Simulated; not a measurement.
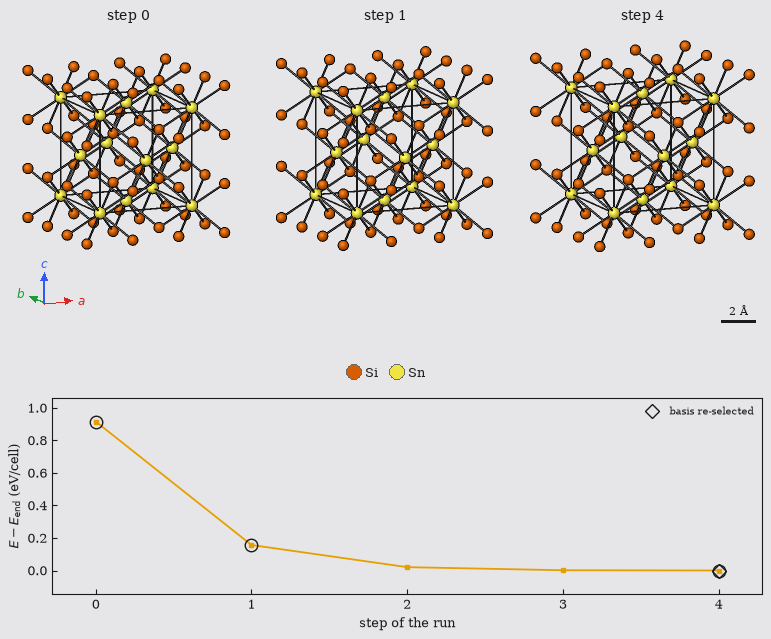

Frames of a relaxation of crystalline Si2Sn (built on the fluorite_225 type) (coarse preliminary run), marked on the history of the run. The picture is a ball-and-stick view of the conventional cell (4 times the calculation's cell), seen slightly off an axis. Lengths and directions refer to the drawn axes.

Case: fluorite type (Fm-3m, No. 225).

Method: DFT r2SCAN, scalar-relativistic, plane waves, PAW.

Input
```yaml
crystal:
  lattice:
    - [0.0, 3.0061132044, 3.0061132044]
    - [3.0061132044, 0.0, 3.0061132044]
    - [3.0061132044, 3.0061132044, 0.0]
  atoms:
    - { symbol: Si, position: [0.25, 0.25, 0.25] }
    - { symbol: Si, position: [0.75, 0.75, 0.75] }
    - { symbol: Sn, position: [0.0, 0.0, 0.0] }
basis:
  ecutwfc: 500
kpoints:
  mp_grid: { grid: [6, 6, 6] }
hamiltonian:
  xc: r2scan
scf:
  occupations: { method: gaussian, width: 0.1 }
  lower_state_search: "off"
output:
  forces: true
  stress: true
  eigenvalues: true
relax:
  adjacent_minimum: "off"
  f_tol: 0.04
  max_steps: 70
  cell: { stress_tol: 0.4 }
```

Command:
```bash
dft run input.yaml --threads 1 --pin off --max-ram 2560MiB --backend cpu --events-out ev --progress --plain --runs-dir out
```

Q: Describe the path.

A: The energy falls by 0.916 eV per cell of the calculation in 3 accepted moves (4 points after the start). All forces vanish by symmetry, so only the cell relaxes. Pressure: 24.21 GPa at the start and 0.30 GPa at the end. The SCF was repeated once at an unchanged geometry on a basis and grid sized afresh for the cell, which shifted the energy by 1.6 meV per cell of the calculation at most. The atoms keep their places relative to the cell (all moves are under 0.005 Å). The drawn cell changes as follows: a = b = c 6.012 → 6.524 Å (+8.5 %); the volume changes by +27.8 %. Near-neighbour distances that change, for instance: Si1–Sn3 2.603 → 2.825 Å. The space group stays Fm-3m (No. 225). Energy changes below include the shifts from bases selected anew. From step 0 to 1: volume +15.0 %, energy −0.759 eV per cell of the calculation. From step 1 to 4: volume +11.1 %, energy −0.157 eV per cell of the calculation.

Timing: the r2SCAN cell relaxation behind this (3 atoms in its input) took 33 s (wall time) on one thread of Arm Neoverse N1, with a peak memory of 0.52 GiB. The host was shared with other jobs. The program was a development build.
